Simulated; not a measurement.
# AsS3: candidate structures

2 trial structures of AsS3 are relaxed, then compared.

Method: DFT PBE, scalar-relativistic, plane waves, PAW.

### Step 1. The system as given

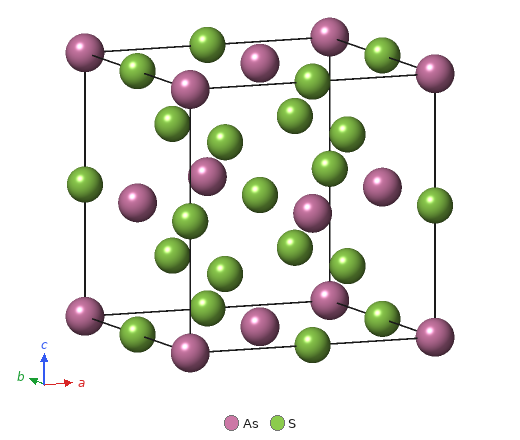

Start, viewed slightly off an axis; arsenic pink, sulfur green. Atoms on the faces are drawn again on the opposite ones. The cell drawn here is the conventional one.

As a file:

```xyz
4
Lattice="0.0000 3.6328 3.6328 3.6328 0.0000 3.6328 3.6328 3.6328 0.0000" Properties=species:S:1:pos:R:3 pbc="T T T"
As    0.0000    0.0000    0.0000
S     3.6328    3.6328    3.6328
S     1.8164    1.8164    1.8164
S     5.4492    5.4492    5.4492
```

This is candidate A: BiF3 (D0_3) type (Fm-3m, No. 225).

### Step 2. Probe: one point at the start (candidate A)

File input.yaml:

```yaml
crystal:
  lattice:
    - [0.0, 3.6328128731, 3.6328128731]
    - [3.6328128731, 0.0, 3.6328128731]
    - [3.6328128731, 3.6328128731, 0.0]
  atoms:
    - { symbol: As, position: [0.0, 0.0, 0.0] }
    - { symbol: S, position: [0.5, 0.5, 0.5] }
    - { symbol: S, position: [0.25, 0.25, 0.25] }
    - { symbol: S, position: [0.75, 0.75, 0.75] }
basis:
  ecutwfc: 420
kpoints:
  mp_grid: { grid: [4, 4, 4] }
hamiltonian:
  xc: pbe
scf:
  occupations: { method: gaussian, width: 0.1 }
  lower_state_search: "off"
output:
  forces: true
  stress: true
  eigenvalues: true
```

Launch:

```sh
$ dft run input.yaml --threads 1 --pin off --max-ram 2560MiB --backend cpu --events-out ev --progress --plain --runs-dir out
```

Log, shortened:

```text
[...]
SCF converged after 6 iterations
Free energy (F): -7557.396622 eV
[...]
E sigma→0 (E₀):  -7557.377554 eV
Entropy (-TS):   -0.038135 eV (-9.534 meV/atom)
Fermi energy:    4.925721 eV
[...]
--- Forces (eV/Å), atoms counted from 1 ---
  atom   1  As     0.00000000    -0.00000000    -0.00000000
  atom   2  S      0.00000000     0.00000000     0.00000000
  atom   3  S      0.00000000    -0.00000000     0.00000000
  atom   4  S     -0.00000000     0.00000000     0.00000000
[...]
--- Stress (GPa, compression-positive) ---
      -13.433273      -0.000000       0.000000
       -0.000000     -13.433273      -0.000000
        0.000000      -0.000000     -13.433273
  P = ⅓ Tr σ = -13.4333 GPa (-134.333 kbar)
--- Band table (eV; the first three rows and the last of 8) ---
  k-point 0: bands = ["-31.8969", "-31.8969", "-31.8943", "-31.8943", "-31.8943", "-8.5536", "-6.1667", "-5.7848", "-4.1705", "2.5404", "2.5404", "2.5404", "2.6639", "2.6639", "2.6639", "3.0606", "3.0606", "3.0606", "7.0891", "7.0891", "7.0891"]
[...]
```

Wall time 1 s (1 thread of Arm Neoverse V2, shared host); peak memory 0.31 GiB.

The probe gives pressure -13.4 GPa, largest force 0.00 eV/Å, gap on this mesh none (metal). With stress or forces this large, a rough relaxation on a coarse mesh goes ahead of the careful one.

### Step 3. Coarse relaxation (candidate A)

Edit input.yaml of step 2 so:

```diff
@@ -23 +23,6 @@
   eigenvalues: true
+relax:
+  adjacent_minimum: "off"
+  f_tol: 0.04
+  max_steps: 70
+  cell: { stress_tol: 0.4 }
```

Launch:

```sh
$ dft run input.yaml --threads 1 --pin off --max-ram 2560MiB --backend cpu --events-out ev --progress --plain --runs-dir out
```

Log:

```text
Warning: RAYON_NUM_THREADS=1 ignored (pool sized by the plan → 1); use --threads N
Engine: dft, aarch64-unknown-linux-gnu
Pseudopotentials: kind: paw
Pseudopotential: As, paw, valence charge 15, recommended cutoff 420 eV (normal), As.paw
Pseudopotential: S, paw, valence charge 6, recommended cutoff 420 eV (normal), S.paw
Functional definition: PBE
  parameter kappa = 0.804
  parameter beta = 0.06672455060314922
  exchange = pbe_x(kappa = kappa, mu = beta*pi^2/3)
  correlation = pbe_c(beta = beta)
Crystal: 4 atoms, lattice volume = 95.887 Å³
Basis set: ecut = 420 eV, 1893 PW (Γ), exchange–correlation on 72×72×72 points (8 copies of the dense FFT grid, shifted against one another)
Bands: 21, of which v1, the nominal top of the filled ones, is band 17 counted from 1 (16 counted from 0)
Symmetry: 48 space group operations
Space group: Fm-3m (ITA 225), of the structure as read, at distance tolerance 4.6e-5 Å
k-points: 8 of 64
Non-local potential: As, projectors of the file, l = 0: 2, l = 1: 2, l = 2: 3, l = 3: 1
Non-local potential: S, projectors of the file, l = 0: 2, l = 1: 2, l = 2: 2
PAW form: soft (Blöchl's): semilocal exchange-correlation on the pseudo side does not see the compensation charge
PAW one-centre angular grid: As, 590 points (default); XC on 64 Gauss nodes
PAW one-centre angular grid: S, 110 points (default); XC on 64 Gauss nodes
Initial density: superposition of atomic densities (neutral atoms: chi_scale 0, normalization atom), corrected by the library's trained network
Initial wavefunctions: pseudopotential atomic-orbital guess
Functional: x = pbe(κ = 0.804, μ = 0.2195149727645171), c = pbe(β = 0.06672455060314922)
SCF iter   1: F=—  HF=-7557.400003 eV  |F-HF|=—  |Δ(HF+E_count)|=         —  Δρ=3.04e-3  dr2=2.10e-2  ethr=1.77e-3  ⟨swp⟩=6.0  Hψ=752  notcnv=0
preconditioner: auto → Kerker (q_TF=auto, 2.284 Å⁻¹)  [metal: Δε(μ)=0.075 eV  Ē_g=6.411 eV  σ=0.100 eV  W_gap=0.40  n_scr=14 (ndim 8)  ℏωp=18.2 eV  f_vac=0.000  D(μ)=7.58/eV (n_scr^D=88)]
SCF iter   2: F=—  HF=-7557.397111 eV  |F-HF|=—  |Δ(HF+E_count)|=   2.89e-3  Δρ=1.54e-3  dr2=5.58e-3  ethr=6.35e-5  ⟨swp⟩=1.2  Hψ=235  notcnv=0
SCF iter   3: F=—  HF=-7557.396655 eV  |F-HF|=—  |Δ(HF+E_count)|=   4.56e-4  Δρ=2.76e-4  dr2=1.71e-4  ethr=1.69e-5  ⟨swp⟩=1.0  Hψ=168  notcnv=0
SCF iter   4: F=—  HF=-7557.396640 eV  |F-HF|=—  |Δ(HF+E_count)|=   1.45e-5  Δρ=7.81e-5  dr2=1.31e-5  ethr=5.20e-7  ⟨swp⟩=2.0  Hψ=215  notcnv=0
SCF iter   5: F=—  HF=-7557.396621 eV  |F-HF|=—  |Δ(HF+E_count)|=   1.91e-5  Δρ=3.64e-5  dr2=9.01e-7  ethr=3.98e-8  ⟨swp⟩=2.2  Hψ=296  notcnv=0
SCF iter   6: F=-7557.396622 eV  HF=-7557.396622 eV  |F-HF|=4.37e-9  |Δ(HF+E_count)|=   5.05e-7  Δρ=4.94e-6  dr2=2.96e-8  ethr=3.03e-10  ⟨swp⟩=5.0  Hψ=698  notcnv=0
SCF 1 converged in 6 iterations: F = -7557.396622 eV  dr2 = 2.96e-8
relax step   1: F+E_penalty+E_count = -7557.39662170 eV  Δ(F+E_penalty+E_count) = +0.000e0 eV  max|allowed force component| = 5.782e-19 eV/Å  Δτ_max = 0.0000 Å  P = -13.433 GPa  Ω = 95.887 Å³  (6 SCF iters, dr2 threshold 1.00e-7 eV, accepted)
Crystal: 4 atoms, lattice volume = 82.536 Å³
Basis set: ecut = 420 eV, 1639 PW (Γ), exchange–correlation on 72×72×72 points (8 copies of the dense FFT grid, shifted against one another)
Initial density: handed on by an earlier stage of this run
Initial wavefunctions: those handed on with the density
iter 1 solved again at ethr=1.34e-4 eV; its pass at ethr=3.10e-3 eV (dr2=4.42e-2 eV) is discarded
SCF iter   1: F=—  HF=-7558.449856 eV  |F-HF|=—  |Δ(HF+E_count)|=         —  Δρ=4.37e-3  dr2=4.41e-2  ethr=1.34e-4  ⟨swp⟩=1.0  Hψ=921  notcnv=0
preconditioner: auto → Kerker (q_TF=auto, 2.342 Å⁻¹)  [metal: Δε(μ)=0.060 eV  Ē_g=7.052 eV  σ=0.100 eV  W_gap=0.31  n_scr=14 (ndim 8)  ℏωp=19.6 eV  f_vac=0.000  D(μ)=6.28/eV (n_scr^D=64)]
SCF iter   2: F=—  HF=-7558.444950 eV  |F-HF|=—  |Δ(HF+E_count)|=   4.91e-3  Δρ=2.61e-3  dr2=1.61e-2  ethr=1.34e-4  ⟨swp⟩=1.0  Hψ=168  notcnv=0
SCF iter   3: F=—  HF=-7558.442165 eV  |F-HF|=—  |Δ(HF+E_count)|=   2.78e-3  Δρ=4.47e-4  dr2=3.23e-4  ethr=4.88e-5  ⟨swp⟩=1.0  Hψ=168  notcnv=0
SCF iter   4: F=—  HF=-7558.442088 eV  |F-HF|=—  |Δ(HF+E_count)|=   7.78e-5  Δρ=2.27e-4  dr2=3.65e-5  ethr=9.80e-7  ⟨swp⟩=2.1  Hψ=304  notcnv=0
SCF iter   5: F=—  HF=-7558.442096 eV  |F-HF|=—  |Δ(HF+E_count)|=   8.33e-6  Δρ=2.68e-5  dr2=5.58e-7  ethr=1.11e-7  ⟨swp⟩=2.5  Hψ=299  notcnv=0
SCF iter   6: F=-7558.442096 eV  HF=-7558.442096 eV  |F-HF|=7.47e-9  |Δ(HF+E_count)|=   3.76e-7  Δρ=8.42e-6  dr2=6.54e-8  ethr=1.21e-9  ⟨swp⟩=5.2  Hψ=708  notcnv=0
SCF 2 converged in 6 iterations: F = -7558.442096 eV  dr2 = 6.54e-8
relax step   2: F+E_penalty+E_count = -7558.44209635 eV  Δ(F+E_penalty+E_count) = -1.045e0 eV  max|allowed force component| = 7.430e-17 eV/Å  Δτ_max = 0.0000 Å  P = -11.061 GPa  Ω = 82.536 Å³  energy of the carried Pulay correction = +5.536e-4 eV  (6 SCF iters, dr2 threshold 4.00e-7 eV, accepted)
Crystal: 4 atoms, lattice volume = 70.486 Å³
Basis set: ecut = 420 eV, 1411 PW (Γ), exchange–correlation on 72×72×72 points (8 copies of the dense FFT grid, shifted against one another)
iter 1 solved again at ethr=1.36e-4 eV; its pass at ethr=3.10e-3 eV (dr2=4.49e-2 eV) is discarded
SCF iter   1: F=—  HF=-7559.058799 eV  |F-HF|=—  |Δ(HF+E_count)|=         —  Δρ=5.06e-3  dr2=4.47e-2  ethr=1.36e-4  ⟨swp⟩=1.0  Hψ=930  notcnv=0
preconditioner: auto → none  [insulator: Δε(μ)=0.140 eV  Ē_g=7.897 eV  σ=0.100 eV  W_gap=0.61  n_scr=14 (ndim 8)  ℏωp=21.2 eV  f_vac=0.000  D(μ)=4.10/eV (n_scr^D=50)  ε∞_Penn≈8.2]
SCF iter   2: F=—  HF=-7559.050269 eV  |F-HF|=—  |Δ(HF+E_count)|=   8.53e-3  Δρ=2.09e-3  dr2=7.01e-3  ethr=1.36e-4  ⟨swp⟩=1.0  Hψ=168  notcnv=0
SCF iter   3: F=—  HF=-7559.048973 eV  |F-HF|=—  |Δ(HF+E_count)|=   1.30e-3  Δρ=2.87e-4  dr2=7.28e-5  ethr=2.13e-5  ⟨swp⟩=1.5  Hψ=197  notcnv=0
SCF iter   4: F=—  HF=-7559.048968 eV  |F-HF|=—  |Δ(HF+E_count)|=   5.00e-6  Δρ=1.26e-4  dr2=4.99e-6  ethr=2.21e-7  ⟨swp⟩=2.1  Hψ=299  notcnv=0
iter 5 did not close the SCF: its close was put off for the readings that it lacked (scf_convergence_deferred on its scf_iter line)
SCF iter   5: F=-7559.048978 eV  HF=-7559.048978 eV  |F-HF|=4.80e-8  |Δ(HF+E_count)|=   9.60e-6  Δρ=9.28e-6  dr2=7.00e-8  ethr=1.51e-8  ⟨swp⟩=2.0  Hψ=263  notcnv=0
SCF iter   6: F=-7559.048978 eV  HF=-7559.048978 eV  |F-HF|=7.11e-10  |Δ(HF+E_count)|=   4.00e-9  Δρ=1.97e-6  dr2=1.73e-9  ethr=2.12e-10  ⟨swp⟩=1.1  Hψ=538  notcnv=0
SCF 3 converged in 6 iterations: F = -7559.048978 eV  dr2 = 1.73e-9
relax step   3: F+E_penalty+E_count = -7559.04897772 eV  Δ(F+E_penalty+E_count) = -6.069e-1 eV  max|allowed force component| = 6.115e-17 eV/Å  Δτ_max = 0.0000 Å  P = -3.772 GPa  Ω = 70.486 Å³  energy of the carried Pulay correction = +1.130e-3 eV  (6 SCF iters, dr2 threshold 4.00e-7 eV, accepted)
Crystal: 4 atoms, lattice volume = 65.547 Å³
Basis set: ecut = 420 eV, 1243 PW (Γ), exchange–correlation on 72×72×72 points (8 copies of the dense FFT grid, shifted against one another)
iter 1 solved again at ethr=2.54e-5 eV; its pass at ethr=3.10e-3 eV (dr2=8.40e-3 eV) is discarded
SCF iter   1: F=—  HF=-7559.081536 eV  |F-HF|=—  |Δ(HF+E_count)|=         —  Δρ=2.46e-3  dr2=8.33e-3  ethr=2.54e-5  ⟨swp⟩=1.0  Hψ=927  notcnv=0
preconditioner: auto → none  [insulator: Δε(μ)=0.149 eV  Ē_g=8.344 eV  σ=0.100 eV  W_gap=0.65  n_scr=14 (ndim 8)  ℏωp=22.0 eV  f_vac=0.000  D(μ)=4.28/eV (n_scr^D=58)  ε∞_Penn≈7.9]
SCF iter   2: F=—  HF=-7559.079811 eV  |F-HF|=—  |Δ(HF+E_count)|=   1.72e-3  Δρ=1.02e-3  dr2=1.27e-3  ethr=2.53e-5  ⟨swp⟩=1.1  Hψ=170  notcnv=0
SCF iter   3: F=—  HF=-7559.079599 eV  |F-HF|=—  |Δ(HF+E_count)|=   2.12e-4  Δρ=1.51e-4  dr2=1.62e-5  ethr=3.86e-6  ⟨swp⟩=2.1  Hψ=234  notcnv=0
SCF iter   4: F=—  HF=-7559.079585 eV  |F-HF|=—  |Δ(HF+E_count)|=   1.40e-5  Δρ=5.93e-5  dr2=1.13e-6  ethr=4.92e-8  ⟨swp⟩=2.0  Hψ=292  notcnv=0
iter 5 did not close the SCF: its close was put off for the readings that it lacked (scf_convergence_deferred on its scf_iter line)
SCF iter   5: F=-7559.079586 eV  HF=-7559.079586 eV  |F-HF|=4.76e-9  |Δ(HF+E_count)|=   1.41e-6  Δρ=3.45e-6  dr2=8.24e-9  ethr=3.43e-9  ⟨swp⟩=2.1  Hψ=267  notcnv=0
SCF iter   6: F=-7559.079586 eV  HF=-7559.079586 eV  |F-HF|=0.00e0  |Δ(HF+E_count)|=   2.03e-9  Δρ=7.65e-7  dr2=2.93e-10  ethr=2.50e-11  ⟨swp⟩=1.5  Hψ=502  notcnv=0
SCF 4 converged in 6 iterations: F = -7559.079586 eV  dr2 = 2.93e-10
relax step   4: F+E_penalty+E_count = -7559.07958610 eV  Δ(F+E_penalty+E_count) = -3.061e-2 eV  max|allowed force component| = 5.840e-17 eV/Å  Δτ_max = 0.0000 Å  P = +2.201 GPa  Ω = 65.547 Å³  energy of the carried Pulay correction = +1.391e-3 eV  (6 SCF iters, dr2 threshold 4.00e-7 eV, accepted)
Crystal: 4 atoms, lattice volume = 67.133 Å³
Basis set: ecut = 420 eV, 1363 PW (Γ), exchange–correlation on 72×72×72 points (8 copies of the dense FFT grid, shifted against one another)
iter 1 solved again at ethr=3.00e-6 eV; its pass at ethr=3.10e-3 eV (dr2=9.90e-4 eV) is discarded
SCF iter   1: F=—  HF=-7559.090471 eV  |F-HF|=—  |Δ(HF+E_count)|=         —  Δρ=8.34e-4  dr2=9.81e-4  ethr=3.00e-6  ⟨swp⟩=1.1  Hψ=912  notcnv=0
preconditioner: auto → none  [insulator: Δε(μ)=0.154 eV  Ē_g=8.212 eV  σ=0.100 eV  W_gap=0.67  n_scr=14 (ndim 8)  ℏωp=21.7 eV  f_vac=0.000  D(μ)=4.29/eV (n_scr^D=58)  ε∞_Penn≈8.0]
SCF iter   2: F=—  HF=-7559.090274 eV  |F-HF|=—  |Δ(HF+E_count)|=   1.97e-4  Δρ=3.49e-4  dr2=1.52e-4  ethr=2.97e-6  ⟨swp⟩=1.0  Hψ=168  notcnv=0
SCF iter   3: F=—  HF=-7559.090250 eV  |F-HF|=—  |Δ(HF+E_count)|=   2.41e-5  Δρ=5.25e-5  dr2=2.00e-6  ethr=4.60e-7  ⟨swp⟩=2.1  Hψ=239  notcnv=0
iter 4 did not close the SCF: its close was put off for the readings that it lacked (scf_convergence_deferred on its scf_iter line)
SCF iter   4: F=-7559.090250 eV  HF=-7559.090250 eV  |F-HF|=1.48e-7  |Δ(HF+E_count)|=   2.01e-7  Δρ=2.05e-5  dr2=1.41e-7  ethr=6.07e-9  ⟨swp⟩=2.0  Hψ=292  notcnv=0
iter 5 did not close the SCF: its close was put off for the readings that it lacked (scf_convergence_deferred on its scf_iter line)
SCF iter   5: F=-7559.090250 eV  HF=-7559.090250 eV  |F-HF|=6.20e-10  |Δ(HF+E_count)|=   1.80e-7  Δρ=1.35e-6  dr2=1.39e-9  ethr=4.28e-10  ⟨swp⟩=2.1  Hψ=267  notcnv=0
SCF iter   6: F=-7559.090250 eV  HF=-7559.090250 eV  |F-HF|=1.09e-11  |Δ(HF+E_count)|=  1.26e-10  Δρ=3.07e-7  dr2=5.83e-11  ethr=4.22e-12  ⟨swp⟩=1.0  Hψ=495  notcnv=0
SCF 5 converged in 6 iterations: F = -7559.090250 eV  dr2 = 5.83e-11
relax step   5: F+E_penalty+E_count = -7559.09024997 eV  Δ(F+E_penalty+E_count) = -1.066e-2 eV  max|allowed force component| = 5.320e-17 eV/Å  Δτ_max = 0.0000 Å  P = +0.017 GPa  Ω = 67.133 Å³  energy of the carried Pulay correction = +1.306e-3 eV  (6 SCF iters, dr2 threshold 4.00e-7 eV, accepted)
Basis set: ecut = 420 eV, 1363 PW (Γ), exchange–correlation on 64×64×64 points (8 copies of the dense FFT grid, shifted against one another)
Initial wavefunctions: pseudopotential atomic-orbital guess (no wavefunctions were taken with the density)
iter 1 solved again at ethr=6.52e-8 eV; its pass at ethr=3.10e-3 eV (dr2=2.15e-5 eV) is discarded
SCF iter   1: F=—  HF=-7559.088898 eV  |F-HF|=—  |Δ(HF+E_count)|=         —  Δρ=1.18e-4  dr2=1.10e-6  ethr=6.52e-8  ⟨swp⟩=3.0  Hψ=1229  notcnv=0
preconditioner: auto → none  [insulator: Δε(μ)=0.152 eV  Ē_g=8.208 eV  σ=0.100 eV  W_gap=0.67  n_scr=14 (ndim 8)  ℏωp=21.7 eV  f_vac=0.000  D(μ)=4.27/eV (n_scr^D=58)  ε∞_Penn≈8.0]
SCF iter   2: F=—  HF=-7559.088880 eV  |F-HF|=—  |Δ(HF+E_count)|=   1.83e-5  Δρ=6.41e-5  dr2=4.96e-7  ethr=3.33e-9  ⟨swp⟩=2.0  Hψ=292  notcnv=0
SCF iter   3: F=—  HF=-7559.088881 eV  |F-HF|=—  |Δ(HF+E_count)|=   1.27e-6  Δρ=1.97e-5  dr2=5.37e-8  ethr=1.50e-9  ⟨swp⟩=2.2  Hψ=234  notcnv=0
SCF iter   4: F=—  HF=-7559.088881 eV  |F-HF|=—  |Δ(HF+E_count)|=   1.32e-7  Δρ=2.71e-6  dr2=5.04e-9  ethr=1.63e-10  ⟨swp⟩=2.5  Hψ=300  notcnv=0
iter 5 did not close the SCF: its close was put off for the readings that it lacked (scf_convergence_deferred on its scf_iter line)
SCF iter   5: F=-7559.088881 eV  HF=-7559.088881 eV  |F-HF|=1.82e-12  |Δ(HF+E_count)|=  4.20e-10  Δρ=1.72e-7  dr2=1.76e-11  ethr=1.53e-11  ⟨swp⟩=2.4  Hψ=233  notcnv=0
SCF iter   6: F=-7559.088881 eV  HF=-7559.088881 eV  |F-HF|=9.09e-13  |Δ(HF+E_count)|=  9.09e-12  Δρ=1.88e-8  dr2=2.62e-13  ethr=1.00e-12  ⟨swp⟩=2.0  Hψ=398  notcnv=0
SCF 6 converged in 6 iterations: F = -7559.088881 eV  dr2 = 2.62e-13
relax step   6: F+E_penalty+E_count = -7559.08888117 eV  Δ(F+E_penalty+E_count) = +1.369e-3 eV  max|allowed force component| = 5.594e-17 eV/Å  Δτ_max = 0.0000 Å  P = +0.017 GPa  Ω = 67.133 Å³  stress off target by 1.66e-2 GPa  SCF on the basis re-selected at this cell (its energy is not comparable with the rows above)  (6 SCF iters)
basis re-selected at this cell: Δ(F+E_penalty+E_count) = +1.369e-3 eV, ΔP = -0.000 GPa vs the last step (what re-selecting the basis moved, of the pressure what is left beyond the Pulay correction that the steps carried, after the strain that the cell walked since its last selection, with what the two solves' SCF thresholds leave and, on support functions, any second-order correction that the steps lacked; it is no measure of the basis error at this ecutwfc). The dense FFT grid was sized anew with the basis: this SCF ran on 32×32×32 points, the steps before it on 36×36×36, so part of this shift can come from that change (see relax.cell in the input reference). This SCF's stress stands 1.66e-2 GPa from its target on what of the cell is left free (relax.cell.stress_tol is 4.00e-1 GPa) and its largest allowed force component is 5.59e-17 eV/Å (relax.f_tol is 4.00e-2 eV/Å): within both
SCF converged after 6 iterations
Free energy (F): -7559.088881 eV
Harris-Foulkes:  -7559.088881 eV  (|F-HF|=9.09e-13)
Internal energy: -7559.067547 eV  (E = F + TS)
E sigma→0 (E₀):  -7559.078214 eV
Entropy (-TS):   -0.021334 eV (-5.333 meV/atom)
Fermi energy:    9.903588 eV
--- Per-component energies (eV) ---
  E_band       = -185.611525
  E_kinetic    = 414.650294
  E_local      = -1956.390825  (includes V_loc(G=0)·N_el)
  E_nonlocal   = -583.018988
  E_hartree    = 1028.698712
  E_xc         = -367.362363
  E_vxc        = -337.519772  (∫ρ·V_xc dr)
  E_paw        = -3634.298823  (= ΣΔE_a)
  E_vpaw       = 219.270339  (= ΣTr[D̂ρ^β])
  E_aug_tail   = 0.000012  (compensation charges beyond the density's cutoff)
  E_ewald      = -2461.345566
  E_smearing   = -0.021334  (= −TS)
  E_closure    = -0.000000  (closes the sum)
  Σ components = -7559.088881   (vs F -7559.088881, Δ=0.00e0)
--- Forces (eV/Å), atoms counted from 1 ---
  atom   1  As    -0.00000000     0.00000000    -0.00000000
  atom   2  S      0.00000000    -0.00000000     0.00000000
  atom   3  S      0.00000000     0.00000000     0.00000000
  atom   4  S     -0.00000000    -0.00000000    -0.00000000
  max |Σ_I F_I| component: 2.89e-18 eV/Å
--- Stress (GPa, compression-positive) ---
        0.016602      -0.000000      -0.000000
       -0.000000       0.016602      -0.000000
       -0.000000      -0.000000       0.016602
  P = ⅓ Tr σ = 0.0166 GPa (0.166 kbar)
--- Band table (eV; the first three rows and the last of 8) ---
  k-point 0: bands = ["-26.7358", "-26.7358", "-26.7338", "-26.7338", "-26.7338", "-6.3643", "-1.5077", "-0.8163", "1.9115", "5.8558", "5.8558", "5.8558", "6.0768", "6.0768", "6.0768", "6.9918", "6.9918", "6.9918", "13.7506", "13.7506", "13.7506"]
  k-point 1: bands = ["-26.7358", "-26.7358", "-26.7338", "-26.7337", "-26.7337", "-5.8033", "-2.1688", "-1.2727", "0.8873", "5.0125", "5.0125", "5.0195", "6.0351", "6.0351", "8.1184", "8.1184", "8.5382", "9.9466", "11.5628", "13.0896", "13.0896"]
  k-point 2: bands = ["-26.7358", "-26.7358", "-26.7338", "-26.7336", "-26.7336", "-4.4304", "-3.9489", "-1.4014", "0.0690", "4.9339", "4.9339", "5.2919", "5.2919", "7.3376", "7.3449", "10.1909", "10.1909", "11.0935", "11.4680", "11.4680", "12.8345"]
  k-point 7: bands = ["-26.7359", "-26.7357", "-26.7337", "-26.7337", "-26.7334", "-3.2233", "-3.1569", "-3.1569", "-1.5829", "4.9317", "4.9317", "5.0847", "5.3169", "9.3633", "9.3846", "10.0201", "10.0201", "11.1474", "12.0506", "12.0506", "12.3895"]
--- Relaxed structure (5 steps of the walk, 5 accepted, 1 SCFs on fresh bases) ---
  F+E_penalty+E_count = -7559.08888117 eV   max|allowed force component| = 5.594e-17 eV/Å   (the final SCF, on the basis selected at the relaxed cell)
  cell:  # Å, volume = 67.1331 Å³
    - [-4.705258363212462e-34, 3.2257865709150018, 3.2257865709150018]
    - [3.2257865709150018, -1.6599765949332224e-33, 3.2257865709150018]
    - [3.2257865709150018, 3.2257865709150018, -2.136075494415448e-33]
  atoms:
    - { symbol: As, position: [3.165305913429573e-34, -6.96217743351115e-35, 1.3968696045653438e-34] }
    - { symbol: S, position: [0.5, 0.5, 0.5] }
    - { symbol: S, position: [0.25, 0.25, 0.25] }
    - { symbol: S, position: [0.7499999999999999, 0.7499999999999999, 0.7499999999999999] }
```

It took 6.7 s on 1 thread of Arm Neoverse V2, shared host; peak memory 0.33 GiB.

Relaxation path:

| step | energy from step 1 (eV/cell) | largest force component (eV/Å) | pressure (GPa) | volume (Å³) |
| --- | --- | --- | --- | --- |
| 1 | 0.0000 | 0.0000 | -13.43 | 95.89 |
| 2 | -1.0455 | 0.0000 | -11.06 | 82.54 |
| 3 | -1.6524 | 0.0000 | -3.77 | 70.49 |
| 4 | -1.6830 | 0.0000 | 2.20 | 65.55 |
| 5 | -1.6936 | 0.0000 | 0.02 | 67.13 |
| 6 | -1.6923 | 0.0000 | 0.02 | 67.13 |

Step 1 is the start. Step 6 repeats the geometry before it on a plane-wave basis chosen anew for that cell, so its energy need not be comparable with the rows above.

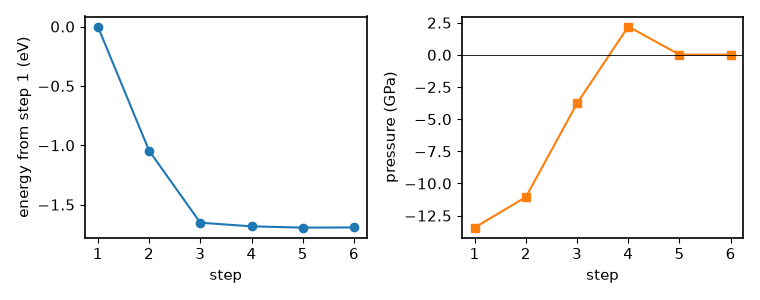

Energy and pressure along the relaxation.

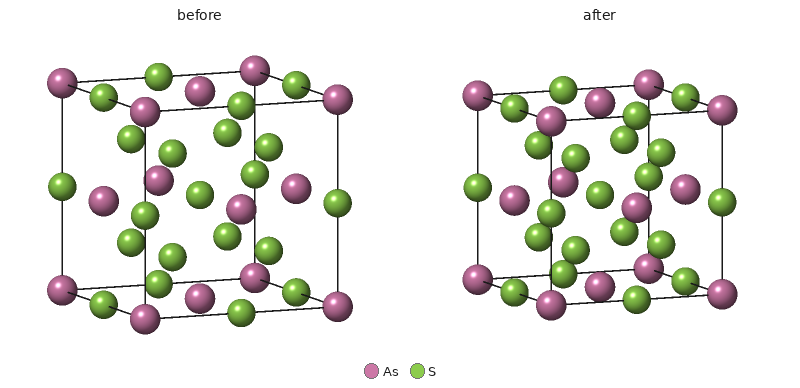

The structure before (left) and after (right) the relaxation, drawn at the same scale.

Lengths and angles in the start's conventional setting:

|  | before | after | change |
| --- | --- | --- | --- |
| a (Å) | 7.266 | 6.452 | -11.2 % |
| b (Å) | 7.266 | 6.452 | -11.2 % |
| c (Å) | 7.266 | 6.452 | -11.2 % |
| volume (Å³/atom) | 23.97 | 16.78 | -30.0 % |
| shortest distance (Å) | 3.146 | 2.794 | -11.2 % |
| space group (0.01 Å) | Fm-3m | Fm-3m | same |

Forces and stress were held to the start's 48 operations: a distortion of lower symmetry was not tested.

[end of part 1 of 3]
